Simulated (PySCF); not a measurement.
## Electronic structure of C₅H₁₄AlB in real space

```xyz
21

B    -2.2497    0.3237   -0.5444
C    -0.9919    0.2570    0.2905
Al   -1.4317   -1.7510    0.0325
C     0.3766    0.7231   -0.1878
C     0.4566    2.2486   -0.0836
C     1.5226    0.0884    0.6105
C     1.5523   -1.4278    0.4931
H    -2.2155    0.4549   -1.7159
H    -3.3001    0.1385   -0.0176
H    -1.0906    0.3839    1.3782
H    -2.1531   -2.5284    1.1640
H    -0.9580   -2.6315   -1.1571
H     0.4963    0.4450   -1.2420
H    -0.3322    2.7068   -0.6745
H     0.3343    2.5630    0.9513
H     1.4184    2.6119   -0.4419
H     1.4320    0.3717    1.6626
H     2.4712    0.4887    0.2427
H     0.6571   -1.8759    0.9538
H     1.5717   -1.7313   -0.5542
H     2.4247   -1.8422    0.9941
```

Geometry: GFN2-xTB.

These are results of PBE0/pcSseg-1, SCF density, gas phase, non-relativistic in PySCF, not measurements.

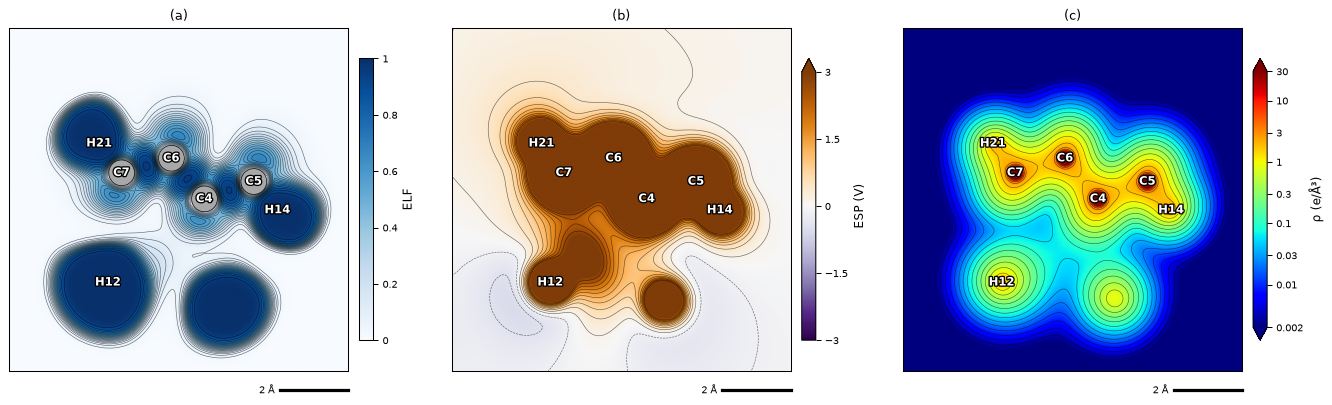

Figure 1. (a) ELF; (b) molecular electrostatic potential; (c) total electron density on the plane of atoms C5, C4 and C6. Grey discs cover the atomic cores in the ELF map.

> What does the map show?

- The section cuts through C and H sites.
- C–C (1.52 Å): the density is about 1.6 e/Å³ at the midpoint; the ELF peaks at about 0.95 between the atoms; a covalent bond.
- C–H (1.09 Å): ρ at the midpoint is about 2 e/Å³; the ELF climbs to about 1 towards the hydrogen, as it does in any bond to H; an ordinary covalent bond to hydrogen.
- In this plane, outside the dense part of the molecule, the potential is most negative (−0.6 V) near H12.

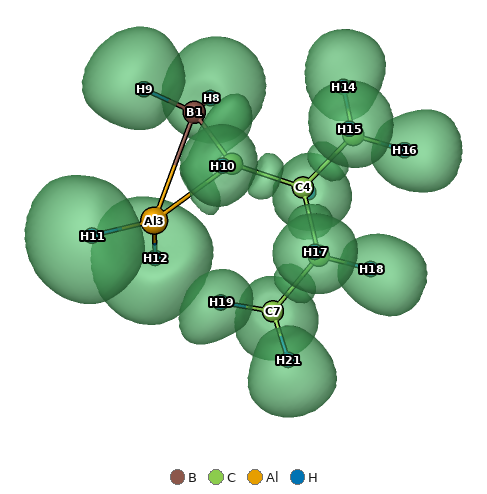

Figure 2. Isosurface of the electron localisation function at 0.8 (green), seen at a tilt. Only the valence region is drawn (cores and ρ < 0.01 e/Å³ removed).

> What do the ELF domains correspond to?

The ELF exceeds this value in one region between bonded B–C atoms (shared pairs), four regions between bonded C–C atoms (shared pairs) and 14 regions around hydrogen nuclei.


C–B (1.51 Å): the ELF peaks at about 0.95 between the atoms: localised, covalent bonding.

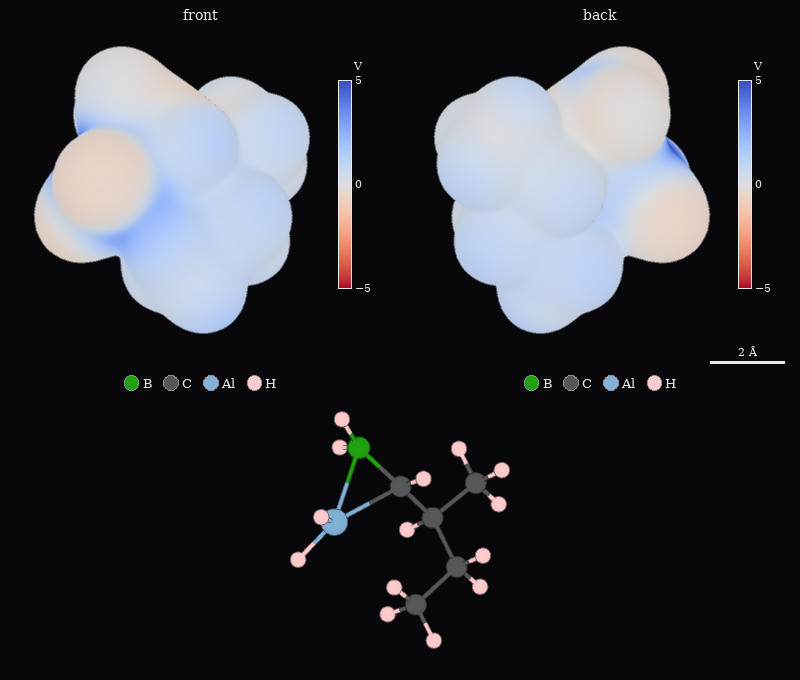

Figure 3. The electrostatic potential painted on the density surface at 0.004 e/bohr³, seen from the front and from behind; red is negative and blue positive. The bare structure is drawn below in the same view.

> Which sites attract a positive test charge, and which a negative one?

A positive charge is drawn to the negative regions and a negative charge to the positive ones. The most negative region (about −0.5 V) lies over H11 and H12, the most positive (about +4.1 V) over Al3.

The PBE0/pcSseg-1 NMR shielding run behind this (21 atoms in its input) took 41 s (wall time) on one thread of Intel Xeon Platinum 8581C, with a peak memory of 0.96 GiB. The host was shared with other jobs.
